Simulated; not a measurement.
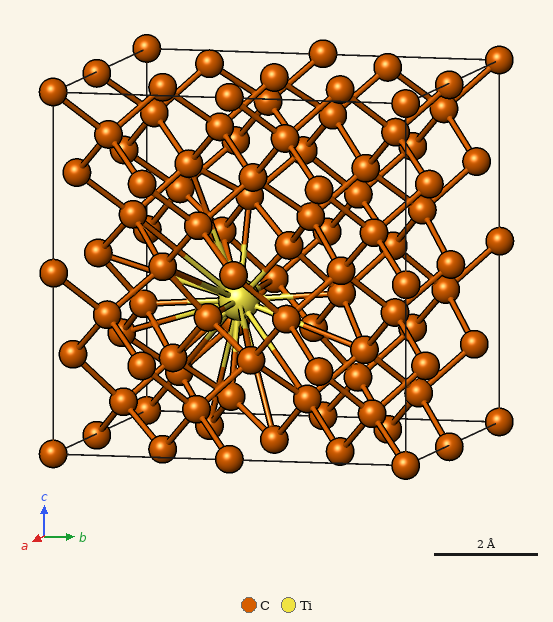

**Figure 1.** The starting structure (ball-and-stick view of the cell of the calculation, seen slightly off an axis). An atom can appear more than once, as a periodic image.

# Nudged elastic band, with input and output: TiC₆₄ (part 1 of 3)

System: TiC₆₄ (defect cell, 65 atoms in the cell).
Method: DFT, PBEsol, PAW, plane waves.

The run did not end well.

**Output**
```
Pseudopotentials: kind: paw
Functional definition: PBEsol
  exchange = pbesol_x
  correlation = pbesol_c
parallel-image band execution: 3 concurrent image workers
NEB image 0
Crystal: 65 atoms, lattice volume = 359.062 Å³
Basis set: ecut = 420 eV, 7075 PW (Γ), exchange–correlation on 96×96×96 points (8 copies of the dense FFT grid, shifted against one another)
Bands: 199, of which v1, the nominal top of the filled ones, is band 134 counted from 1 (133 counted from 0)
Symmetry: 1 space group operations
k-points: 1
Non-local potential: C, projectors of the file, l = 0: 2, l = 1: 2, l = 2: 1
Non-local potential: Ti, projectors of the file, l = 0: 3, l = 1: 2, l = 2: 3, l = 3: 1
PAW form: soft (Blöchl's): semilocal exchange-correlation on the pseudo side does not see the compensation charge
PAW frozen core: C, regenerated for the run's functional, and the local potential with it (the file was generated under x = pbe(κ = 0.804, μ = 0.2195149727645171), c = pbe(β = 0.06672455060314922))
PAW frozen core: Ti, regenerated for the run's functional, and the local potential with it (the file was generated under x = pbe(κ = 0.804, μ = 0.2195149727645171), c = pbe(β = 0.06672455060314922))
PAW one-centre angular grid: C, 110 points (default); XC on 64 Gauss nodes
PAW one-centre angular grid: Ti, 590 points (default); XC on 64 Gauss nodes
Initial density: superposition of atomic densities (neutral atoms: chi_scale 0, normalization atom), corrected by the library's trained network
Initial wavefunctions: pseudopotential atomic-orbital guess
Functional: x = pbesol(κ = 0.804, μ = 0.12345679012345678), c = pbesol(β = 0.046)
SCF iter   1: F=—  HF=-18244.012462 eV  |F-HF|=—  |Δ(HF+E_count)|=         —  Δρ=1.62e-2  dr2=2.05e0  ethr=1.77e-3  ⟨swp⟩=6.0  Hψ=798  notcnv=0  defer=50
preconditioner: auto → Resta (q_TF=auto, 2.598 Å⁻¹)  ε∞=4.5  [insulator: Δε(μ)=2.073 eV  Ē_g=16.783 eV  σ=0.010 eV  W_gap=1.00  n_scr=92 (ndim 8)  ℏωp=31.6 eV  f_vac=0.000  D(μ)=0.00/eV (n_scr^D=0)  ε∞_Penn≈4.5]
SCF iter   2: F=—  HF=-18243.722869 eV  |F-HF|=—  |Δ(HF+E_count)|=   2.90e-1  Δρ=8.99e-3  dr2=6.83e-1  ethr=7.67e-4  ⟨swp⟩=2.0  Hψ=233  notcnv=0  defer=59
SCF iter   3: F=—  HF=-18243.577609 eV  |F-HF|=—  |Δ(HF+E_count)|=   1.45e-1  Δρ=1.37e-3  dr2=8.94e-3  ethr=2.55e-4  ⟨swp⟩=3.0  Hψ=216  notcnv=0  defer=61
SCF iter   4: F=—  HF=-18243.577171 eV  |F-HF|=—  |Δ(HF+E_count)|=   4.39e-4  Δρ=3.43e-4  dr2=3.60e-4  ethr=3.33e-6  ⟨swp⟩=2.0  Hψ=367  notcnv=0  defer=61
SCF iter   5: F=—  HF=-18243.576528 eV  |F-HF|=—  |Δ(HF+E_count)|=   6.43e-4  Δρ=4.66e-5  dr2=5.47e-6  ethr=1.34e-7  ⟨swp⟩=2.0  Hψ=276  notcnv=0  defer=61
SCF iter   6: F=—  HF=-18243.577684 eV  |F-HF|=—  |Δ(HF+E_count)|=   1.16e-3  Δρ=8.91e-6  dr2=1.84e-7  ethr=2.04e-9  ⟨swp⟩=2.0  Hψ=272  notcnv=0  defer=61
SCF iter   7: F=-18243.577684 eV  HF=-18243.577684 eV  |F-HF|=4.47e-9  |Δ(HF+E_count)|=   1.20e-8  Δρ=1.84e-6  dr2=1.05e-8  ethr=3.73e-11  ⟨swp⟩=4.0  Hψ=604  notcnv=0
SCF 1 converged in 7 iterations: F = -18243.577684 eV  dr2 = 1.05e-8
  greatest PAW one-centre occupation: 1.002 electrons in one spin orbital (limit 2), on the Ti atom at site 64 (counted from 0), in its partial waves of l = 1
NSCF: frozen V_eff on 1 k-points
NEB image 6
SCF iter   1: F=—  HF=-18218.729682 eV  |F-HF|=—  |Δ(HF+E_count)|=         —  Δρ=2.52e-2  dr2=3.85e0  ethr=1.77e-3  ⟨swp⟩=7.0  Hψ=797  notcnv=0  defer=50
preconditioner: auto → Resta (q_TF=auto, 2.598 Å⁻¹)  ε∞=4.6  [insulator: Δε(μ)=0.239 eV  Ē_g=16.744 eV  σ=0.010 eV  W_gap=1.00  n_scr=92 (ndim 8)  ℏωp=31.6 eV  f_vac=0.000  D(μ)=0.00/eV (n_scr^D=0)  ε∞_Penn≈4.6]
SCF iter   2: F=—  HF=-18218.080618 eV  |F-HF|=—  |Δ(HF+E_count)|=   6.49e-1  Δρ=1.22e-2  dr2=9.43e-1  ethr=1.44e-3  ⟨swp⟩=2.0  Hψ=235  notcnv=0  defer=59
SCF iter   3: F=—  HF=-18217.849234 eV  |F-HF|=—  |Δ(HF+E_count)|=   2.31e-1  Δρ=2.25e-3  dr2=1.89e-2  ethr=3.52e-4  ⟨swp⟩=3.0  Hψ=281  notcnv=0  defer=59
SCF iter   4: F=—  HF=-18217.845804 eV  |F-HF|=—  |Δ(HF+E_count)|=   3.43e-3  Δρ=5.13e-4  dr2=8.53e-4  ethr=7.06e-6  ⟨swp⟩=4.0  Hψ=370  notcnv=0  defer=59
SCF iter   5: F=—  HF=-18217.845234 eV  |F-HF|=—  |Δ(HF+E_count)|=   5.70e-4  Δρ=1.25e-4  dr2=4.79e-5  ethr=3.18e-7  ⟨swp⟩=2.0  Hψ=279  notcnv=0  defer=59
SCF iter   6: F=—  HF=-18217.846272 eV  |F-HF|=—  |Δ(HF+E_count)|=   1.04e-3  Δρ=3.69e-5  dr2=4.06e-6  ethr=1.79e-8  ⟨swp⟩=2.0  Hψ=273  notcnv=0  defer=59
SCF iter   7: F=—  HF=-18217.846271 eV  |F-HF|=—  |Δ(HF+E_count)|=   1.87e-7  Δρ=1.38e-5  dr2=7.94e-7  ethr=1.51e-9  ⟨swp⟩=2.0  Hψ=274  notcnv=0  defer=59
SCF iter   8: F=—  HF=-18217.846271 eV  |F-HF|=—  |Δ(HF+E_count)|=   2.76e-8  Δρ=7.26e-6  dr2=2.08e-7  ethr=2.96e-10  ⟨swp⟩=2.0  Hψ=144  notcnv=0  defer=59
SCF iter   9: F=-18217.846271 eV  HF=-18217.846271 eV  |F-HF|=1.83e-9  |Δ(HF+E_count)|=   1.45e-8  Δρ=1.07e-6  dr2=3.76e-9  ethr=3.73e-11  ⟨swp⟩=3.0  Hψ=471  notcnv=0
SCF 2 converged in 9 iterations: F = -18217.846271 eV  dr2 = 3.76e-9
  greatest PAW one-centre occupation: 1.015 electrons in one spin orbital (limit 2), on the Ti atom at site 64 (counted from 0), in its partial waves of l = 1
NSCF: frozen V_eff on 1 k-points
NEB end point (image 0): max|allowed force component| = 2.684e-2 eV/Å (the criterion of neb.relax_end_points is 1.200e-2)
NEB end point (image 6): max|allowed force component| = 1.432e1 eV/Å (the criterion of neb.relax_end_points is 1.200e-2)
NEB image 0, for its relaxation
Initial density: handed on by an earlier stage of this run
Initial wavefunctions: those handed on with the density
preconditioner: auto → Resta (q_TF=auto, 2.598 Å⁻¹)  ε∞=4.5  [insulator: Δε(μ)=2.006 eV  Ē_g=17.137 eV  σ=0.010 eV  W_gap=1.00  n_scr=92 (ndim 8)  ℏωp=31.8 eV  f_vac=0.000  D(μ)=0.00/eV (n_scr^D=0)  ε∞_Penn≈4.5]
NEB image 0, for its relaxation
NEB image 0, for its relaxation
NEB image 0
NSCF: frozen V_eff on 1 k-points
NEB end point (image 0): relaxed in 19 SCF iterations, 0.000071 eV lower, largest move of an atom 0.001 Å; not tested for a saddle point
NEB image 6, for its relaxation
preconditioner: auto → Resta (q_TF=auto, 2.598 Å⁻¹)  ε∞=4.6  [insulator: Δε(μ)=0.150 eV  Ē_g=16.745 eV  σ=0.010 eV  W_gap=1.00  n_scr=92 (ndim 8)  ℏωp=31.6 eV  f_vac=0.000  D(μ)=0.23/eV (n_scr^D=0)  ε∞_Penn≈4.6]
NEB image 6, for its relaxation
preconditioner: auto → Resta (q_TF=auto, 2.598 Å⁻¹)  ε∞=4.6  [insulator: Δε(μ)=0.494 eV  Ē_g=16.737 eV  σ=0.010 eV  W_gap=1.00  n_scr=92 (ndim 8)  ℏωp=31.6 eV  f_vac=0.000  D(μ)=0.00/eV (n_scr^D=0)  ε∞_Penn≈4.6]
NEB image 6, for its relaxation
preconditioner: auto → Resta (q_TF=auto, 2.598 Å⁻¹)  ε∞=4.6  [insulator: Δε(μ)=0.565 eV  Ē_g=16.728 eV  σ=0.010 eV  W_gap=1.00  n_scr=92 (ndim 8)  ℏωp=31.6 eV  f_vac=0.000  D(μ)=0.00/eV (n_scr^D=0)  ε∞_Penn≈4.6]
NEB image 6, for its relaxation
preconditioner: auto → Resta (q_TF=auto, 2.598 Å⁻¹)  ε∞=4.6  [insulator: Δε(μ)=0.092 eV  Ē_g=16.718 eV  σ=0.010 eV  W_gap=0.98  n_scr=92 (ndim 8)  ℏωp=31.6 eV  f_vac=0.000  D(μ)=4.01/eV (n_scr^D=18)  ε∞_Penn≈4.6]
NEB image 6, for its relaxation
preconditioner: auto → Resta (q_TF=auto, 2.598 Å⁻¹)  ε∞=4.6  [insulator: Δε(μ)=1.054 eV  Ē_g=16.765 eV  σ=0.010 eV  W_gap=1.00  n_scr=92 (ndim 8)  ℏωp=31.6 eV  f_vac=0.000  D(μ)=0.00/eV (n_scr^D=0)  ε∞_Penn≈4.6]
NEB image 6, for its relaxation
preconditioner: auto → Resta (q_TF=auto, 2.598 Å⁻¹)  ε∞=4.5  [insulator: Δε(μ)=1.660 eV  Ē_g=17.133 eV  σ=0.010 eV  W_gap=1.00  n_scr=92 (ndim 8)  ℏωp=31.8 eV  f_vac=0.000  D(μ)=0.00/eV (n_scr^D=0)  ε∞_Penn≈4.5]
NEB image 6, for its relaxation
preconditioner: auto → Resta (q_TF=auto, 2.598 Å⁻¹)  ε∞=4.4  [insulator: Δε(μ)=1.955 eV  Ē_g=17.147 eV  σ=0.010 eV  W_gap=1.00  n_scr=92 (ndim 8)  ℏωp=31.8 eV  f_vac=0.000  D(μ)=0.00/eV (n_scr^D=0)  ε∞_Penn≈4.4]
NEB image 6, for its relaxation
preconditioner: auto → Resta (q_TF=auto, 2.598 Å⁻¹)  ε∞=4.5  [insulator: Δε(μ)=1.577 eV  Ē_g=16.812 eV  σ=0.010 eV  W_gap=1.00  n_scr=92 (ndim 8)  ℏωp=31.6 eV  f_vac=0.000  D(μ)=0.00/eV (n_scr^D=0)  ε∞_Penn≈4.5]
NEB image 6, for its relaxation
preconditioner: auto → Resta (q_TF=auto, 2.598 Å⁻¹)  ε∞=4.4  [insulator: Δε(μ)=1.895 eV  Ē_g=17.155 eV  σ=0.010 eV  W_gap=1.00  n_scr=92 (ndim 8)  ℏωp=31.8 eV  f_vac=0.000  D(μ)=0.00/eV (n_scr^D=0)  ε∞_Penn≈4.4]
NEB image 6, for its relaxation
preconditioner: auto → Resta (q_TF=auto, 2.598 Å⁻¹)  ε∞=4.4  [insulator: Δε(μ)=1.852 eV  Ē_g=17.147 eV  σ=0.010 eV  W_gap=1.00  n_scr=92 (ndim 8)  ℏωp=31.8 eV  f_vac=0.000  D(μ)=0.00/eV (n_scr^D=0)  ε∞_Penn≈4.4]
NEB image 6, for its relaxation
preconditioner: auto → Resta (q_TF=auto, 2.598 Å⁻¹)  ε∞=4.4  [insulator: Δε(μ)=1.880 eV  Ē_g=17.150 eV  σ=0.010 eV  W_gap=1.00  n_scr=92 (ndim 8)  ℏωp=31.8 eV  f_vac=0.000  D(μ)=0.00/eV (n_scr^D=0)  ε∞_Penn≈4.4]
NEB image 6, for its relaxation
preconditioner: auto → Resta (q_TF=auto, 2.598 Å⁻¹)  ε∞=4.4  [insulator: Δε(μ)=1.883 eV  Ē_g=17.149 eV  σ=0.010 eV  W_gap=1.00  n_scr=92 (ndim 8)  ℏωp=31.8 eV  f_vac=0.000  D(μ)=0.00/eV (n_scr^D=0)  ε∞_Penn≈4.4]
NEB image 6
NSCF: frozen V_eff on 1 k-points
NEB end point (image 6): relaxed in 83 SCF iterations, 25.206383 eV lower, largest move of an atom 0.555 Å; not tested for a saddle point
NEB image 1
preconditioner: auto → Resta (q_TF=auto, 2.598 Å⁻¹)  ε∞=4.6  [insulator: Δε(μ)=0.809 eV  Ē_g=16.768 eV  σ=0.010 eV  W_gap=1.00  n_scr=92 (ndim 8)  ℏωp=31.6 eV  f_vac=0.000  D(μ)=0.00/eV (n_scr^D=0)  ε∞_Penn≈4.6]
NEB image 2
preconditioner: auto → Resta (q_TF=auto, 2.598 Å⁻¹)  ε∞=4.6  [insulator: Δε(μ)=0.311 eV  Ē_g=16.724 eV  σ=0.010 eV  W_gap=1.00  n_scr=92 (ndim 8)  ℏωp=31.6 eV  f_vac=0.000  D(μ)=0.00/eV (n_scr^D=0)  ε∞_Penn≈4.6]
NEB image 3
preconditioner: auto → Resta (q_TF=auto, 2.598 Å⁻¹)  ε∞=4.6  [insulator: Δε(μ)=0.266 eV  Ē_g=16.700 eV  σ=0.010 eV  W_gap=1.00  n_scr=92 (ndim 8)  ℏωp=31.6 eV  f_vac=0.000  D(μ)=0.00/eV (n_scr^D=0)  ε∞_Penn≈4.6]
NEB image 4
preconditioner: auto → Resta (q_TF=auto, 2.598 Å⁻¹)  ε∞=4.6  [insulator: Δε(μ)=0.762 eV  Ē_g=16.734 eV  σ=0.010 eV  W_gap=1.00  n_scr=92 (ndim 8)  ℏωp=31.6 eV  f_vac=0.000  D(μ)=0.00/eV (n_scr^D=0)  ε∞_Penn≈4.6]
NEB image 5
preconditioner: auto → Resta (q_TF=auto, 2.598 Å⁻¹)  ε∞=4.5  [insulator: Δε(μ)=1.413 eV  Ē_g=16.790 eV  σ=0.010 eV  W_gap=1.00  n_scr=92 (ndim 8)  ℏωp=31.6 eV  f_vac=0.000  D(μ)=0.00/eV (n_scr^D=0)  ε∞_Penn≈4.5]
NEB iter   1: max|band force component| = 1.403e1 eV/Å  barrier→ = 13.7854 eV  barrier← = 13.2603 eV  Δτ_max = 0.1388 Å  (69 SCF iters)
NEB image 1
preconditioner: auto → Resta (q_TF=auto, 2.598 Å⁻¹)  ε∞=4.5  [insulator: Δε(μ)=1.154 eV  Ē_g=16.806 eV  σ=0.010 eV  W_gap=1.00  n_scr=92 (ndim 8)  ℏωp=31.6 eV  f_vac=0.000  D(μ)=0.00/eV (n_scr^D=0)  ε∞_Penn≈4.5]
NEB image 2
preconditioner: auto → Resta (q_TF=auto, 2.598 Å⁻¹)  ε∞=4.6  [insulator: Δε(μ)=0.356 eV  Ē_g=16.764 eV  σ=0.010 eV  W_gap=1.00  n_scr=92 (ndim 8)  ℏωp=31.6 eV  f_vac=0.000  D(μ)=0.00/eV (n_scr^D=0)  ε∞_Penn≈4.6]
NEB image 3
preconditioner: auto → Resta (q_TF=auto, 2.598 Å⁻¹)  ε∞=4.6  [insulator: Δε(μ)=0.347 eV  Ē_g=16.730 eV  σ=0.010 eV  W_gap=1.00  n_scr=92 (ndim 8)  ℏωp=31.6 eV  f_vac=0.000  D(μ)=0.00/eV (n_scr^D=0)  ε∞_Penn≈4.6]
NEB image 4
preconditioner: auto → Resta (q_TF=auto, 2.598 Å⁻¹)  ε∞=4.6  [insulator: Δε(μ)=0.758 eV  Ē_g=16.749 eV  σ=0.010 eV  W_gap=1.00  n_scr=92 (ndim 8)  ℏωp=31.6 eV  f_vac=0.000  D(μ)=0.00/eV (n_scr^D=0)  ε∞_Penn≈4.6]
NEB image 5
preconditioner: auto → Resta (q_TF=auto, 2.598 Å⁻¹)  ε∞=4.5  [insulator: Δε(μ)=1.217 eV  Ē_g=16.805 eV  σ=0.010 eV  W_gap=1.00  n_scr=92 (ndim 8)  ℏωp=31.6 eV  f_vac=0.000  D(μ)=0.00/eV (n_scr^D=0)  ε∞_Penn≈4.5]
NEB iter   2: max|band force component| = 6.932e0 eV/Å  barrier→ = 7.5773 eV  barrier← = 7.0522 eV  Δτ_max = 0.1961 Å  (39 SCF iters)
[... from here on the SCF iterations and repeated set-up lines of each step are left out, up to the last step ...]
NEB image 1
NEB image 2
NEB image 3
NEB image 4
NEB image 5
NEB iter   3: max|band force component| = 4.282e0 eV/Å  barrier→ = 5.9356 eV  barrier← = 5.4105 eV  Δτ_max = 0.1923 Å  (35 SCF iters)
NEB image 1
NEB image 2
NEB image 3
NEB image 4
NEB image 5
NEB iter   4: max|band force component| = 3.350e0 eV/Å  barrier→ = 4.1591 eV  barrier← = 3.6340 eV  Δτ_max = 0.0723 Å  (33 SCF iters)
NEB image 1
NEB image 2
NEB image 3
NEB image 4
NEB image 5
NEB iter   5: max|band force component| = 3.080e0 eV/Å  barrier→ = 4.0883 eV  barrier← = 3.5632 eV  Δτ_max = 0.1901 Å  (30 SCF iters)
NEB image 1
NEB image 2
NEB image 3
NEB image 4
NEB image 5
NEB iter   6: max|band force component| = 3.226e0 eV/Å  barrier→ = 4.3062 eV  barrier← = 3.7811 eV  Δτ_max = 0.0822 Å  (34 SCF iters)
NEB image 1
NEB image 2
NEB image 3
NEB image 4
NEB image 5
NEB iter   7: max|band force component| = 1.122e0 eV/Å  barrier→ = 4.0777 eV  barrier← = 3.5526 eV  Δτ_max = 0.0230 Å  (31 SCF iters)
NEB image 1
NEB image 2
NEB image 3
NEB image 4
NEB image 5
NEB iter   8: max|band force component| = 5.108e-1 eV/Å  barrier→ = 4.0425 eV  barrier← = 3.5174 eV  Δτ_max = 0.0409 Å  (30 SCF iters)
NEB image 1
NEB image 2
NEB image 3
NEB image 4
NEB image 5
NEB iter   9: max|band force component| = 4.049e-1 eV/Å  barrier→ = 4.0058 eV  barrier← = 3.4807 eV  CI = image 4  Δτ_max = 0.0396 Å  (30 SCF iters)
NEB image 1
NEB image 2
NEB image 3
NEB image 4
NEB image 5
NEB iter  10: max|band force component| = 3.641e-1 eV/Å  barrier→ = 4.0096 eV  barrier← = 3.4845 eV  CI = image 4  Δτ_max = 0.0288 Å  (30 SCF iters)
NEB image 1
NEB image 2
NEB image 3
NEB image 4
NEB image 5
NEB iter  11: max|band force component| = 2.023e-1 eV/Å  barrier→ = 4.0041 eV  barrier← = 3.4789 eV  CI = image 4  Δτ_max = 0.0138 Å  (30 SCF iters)
NEB image 1
NEB image 2
NEB image 3
NEB image 4
NEB image 5
NEB iter  12: max|band force component| = 1.780e-1 eV/Å  barrier→ = 3.9983 eV  barrier← = 3.4732 eV  CI = image 4  Δτ_max = 0.0088 Å  (30 SCF iters)
NEB image 1
NEB image 2
NEB image 3
NEB image 4
NEB image 5
NEB iter  13: max|band force component| = 1.676e-1 eV/Å  barrier→ = 3.9954 eV  barrier← = 3.4703 eV  CI = image 4  Δτ_max = 0.0072 Å  (30 SCF iters)
NEB image 1
NEB image 2
NEB image 3
NEB image 4
NEB image 5
NEB iter  14: max|band force component| = 1.097e-1 eV/Å  barrier→ = 3.9937 eV  barrier← = 3.4686 eV  CI = image 4  Δτ_max = 0.0098 Å  (30 SCF iters)
NEB image 1
NEB image 2
NEB image 3
NEB image 4
NEB image 5
NEB iter  15: max|band force component| = 1.260e-1 eV/Å  barrier→ = 3.9925 eV  barrier← = 3.4674 eV  CI = image 4  Δτ_max = 0.0049 Å  (30 SCF iters)
NEB image 1
NEB image 2
NEB image 3
NEB image 4
NEB image 5
NEB iter  16: max|band force component| = 1.153e-1 eV/Å  barrier→ = 3.9914 eV  barrier← = 3.4663 eV  CI = image 4  Δτ_max = 0.0049 Å  (30 SCF iters)
NEB image 1
NEB image 2
NEB image 3
NEB image 4
NEB image 5
NEB iter  17: max|band force component| = 1.826e-1 eV/Å  barrier→ = 3.9897 eV  barrier← = 3.4646 eV  CI = image 4  Δτ_max = 0.0024 Å  (30 SCF iters)
NEB image 1
NEB image 2
NEB image 3
NEB image 4
NEB image 5
NEB iter  18: max|band force component| = 2.221e-1 eV/Å  barrier→ = 3.9886 eV  barrier← = 3.4635 eV  CI = image 4  Δτ_max = 0.0049 Å  (30 SCF iters)
NEB image 1
NEB image 2
NEB image 3
NEB image 4
NEB image 5
NEB iter  19: max|band force component| = 2.814e-1 eV/Å  barrier→ = 3.9852 eV  barrier← = 3.4601 eV  CI = image 4  Δτ_max = 0.0098 Å  (30 SCF iters)
NEB image 1
NEB image 2
NEB image 3
NEB image 4
NEB image 5
NEB iter  20: max|band force component| = 3.726e-1 eV/Å  barrier→ = 3.9747 eV  barrier← = 3.4496 eV  CI = image 4  Δτ_max = 0.0196 Å  (30 SCF iters)
NEB image 1
NEB image 2
NEB image 3
NEB image 4
NEB image 5
NEB iter  21: max|band force component| = 6.549e-1 eV/Å  barrier→ = 3.9402 eV  barrier← = 3.4150 eV  CI = image 4  Δτ_max = 0.0391 Å  (30 SCF iters)
NEB image 1
NEB image 2
NEB image 3
NEB image 4
NEB image 5
```

The PBEsol path search behind this (65 atoms in its input) lasted 2.2 min of wall time on one NVIDIA H100 GPU, with 4 threads of AMD EPYC 7R13. The command was `dft run in.yaml --threads 4 --pin off --max-ram 42750MiB --runs-dir r --events-out ev --progress --plain --backend cuda --devices 0, --max-vram 37GiB`. The host was shared with other jobs. The program was a development build.
